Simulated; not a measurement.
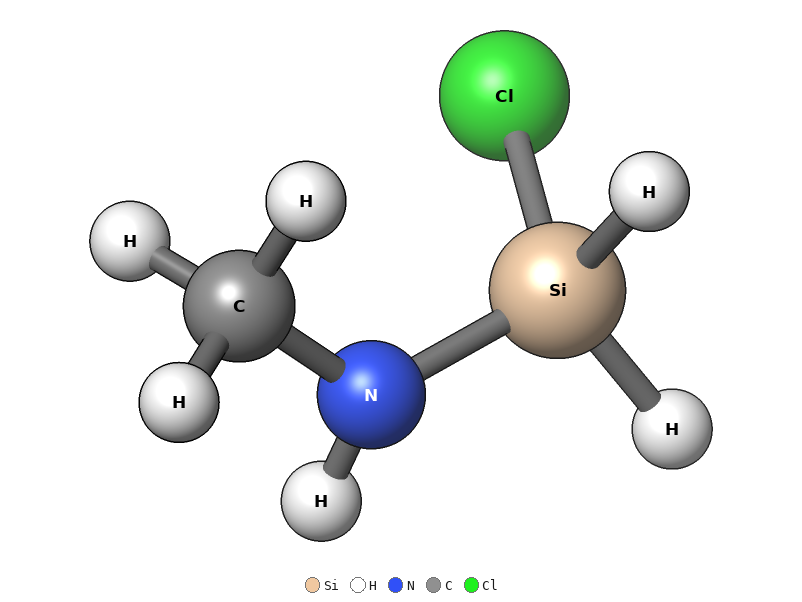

Every bond is drawn as one stick, whatever its order.

The computed structure is the end point of a PBE0-D4/def2-TZVP optimisation.

Question: Give the formula.

Answer: CH₆ClNSi, 10 atoms: 1 carbon, 6 hydrogen, 1 chlorine, 1 nitrogen and 1 silicon.

Question: What is the point group of this geometry?

Answer: C1.

More results for the same structure follow; atom numbers are the same in all pictures, views and colours differ.

**Electronic properties**

Properties computed with RKS r2SCAN0-D4/def2-TZVPP.

Question: What is the dispersion correction?

Answer: −5.8 kJ/mol.

**Vibrations**

Harmonic vibrations computed with RKS PBE0-D4/def2-TZVP at a stationary point of the same level.

Question: List the wavenumbers.

Answer: 24 modes: 80, 133, 225, 289, 458, 520, 618, 759, 821, 892, 926, 1107, 1145, 1158, 1413, 1460, 1485, 1516, 2250, 2263, 3023, 3085, 3117, 3621 cm⁻¹.

**Dipole moment**

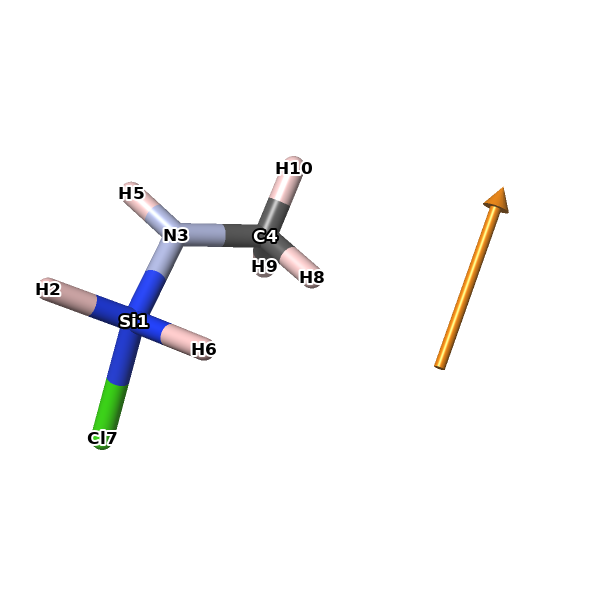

The arrow beside the molecule shows the direction of the dipole moment, from the negative to the positive end (its length means nothing). Properties computed with RKS PBE0-D4/def2-TZVP.

Question: How large is the dipole moment?

Answer: 2.22 D; it points from the side of Cl7 to the side of H10 (the outermost atoms at the two ends).

Wall times with 10 atoms in the input: r2SCAN0-D4/def2-TZVPP, 1.9 s; PBE0-D4/def2-TZVP, 24 s; PBE0-D4/def2-TZVP vibrational analysis, 56 s. They ran on 4 threads of Intel Xeon 6975P-C. Launch command: `dft run in.yaml --threads 4 --pin off --events-out ev --progress --plain --max-ram 9574MiB`. The times give a sense of scale, and aren't a controlled comparison. The hosts were shared, so the times are rough. The program was a development build.
